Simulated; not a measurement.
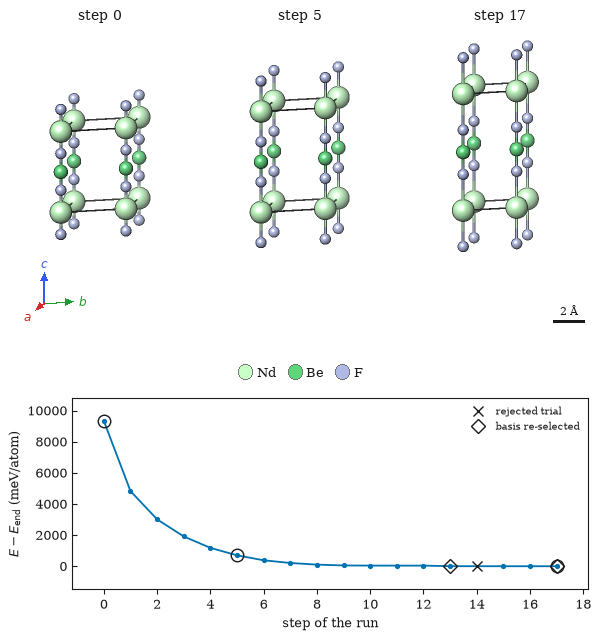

Frames of a relaxation of solid NdBeF$_{2}$ (a generated structure, set up in P6/mmm) (coarse preliminary run), marked on the history of the run. A ball-and-stick model of the cell of the calculation, seen slightly off an axis.

These are results of DFT PBE, scalar-relativistic, plane waves, PAW; 4f electrons in the core of a trivalent norm-conserving potential, not measurements. Settings: plane-wave cutoff 660 eV; k-point mesh 6 × 6 × 4; occupations gaussian; smearing width 0.1 eV; no spin polarisation; cell and atoms relaxed; force threshold 0.04 eV/Å; at most 70 steps.

What happens along the run?

Answer. Over 14 accepted moves (17 points after the start) the energy falls by 9331 meV per atom. The largest force component goes from 51 to 0.0057 eV/Å. Pressure: 130.77 GPa at the start and 0.01 GPa at the end. The line search rejected the trial step at point 14 of the run. At 2 points the geometry stayed and the basis and grid were re-selected for the new cell (energy shift of 35.9 meV per atom at most each time). The largest moves relative to the cell, 0.28 Å, are those of F atoms. Nd and Be stay in place. Cell: a = b 4.490 → 3.689 Å (−17.8 %), c 5.343 → 7.702 Å (+44.2 %). Volume −2.7 %. Among the contacts that change: Be–Nd 2.672 → 3.851 Å, F–Nd 1.459 → 2.386 Å, Be–F 1.212 → 1.465 Å. The space group stays P6/mmm (No. 191). From step 0 to 5: F atoms move most (0.19 Å), volume +21.6 %, energy −8630 meV per atom. From step 5 to 17: F atoms move most (0.07 Å), volume −19.9 %, energy −701 meV per atom.

Timing: the PBE cell relaxation behind this (4 atoms in its input) needed 2.5 min on one thread of Intel Xeon at 2.5 GHz (Skylake/Cascade Lake), with a peak memory of 0.43 GiB. Launch command: `dft run input.yaml --threads 1 --pin off --max-ram 2560MiB --backend cpu --events-out ev --progress --plain --runs-dir out`. The host was shared with other jobs. The program was a development build.
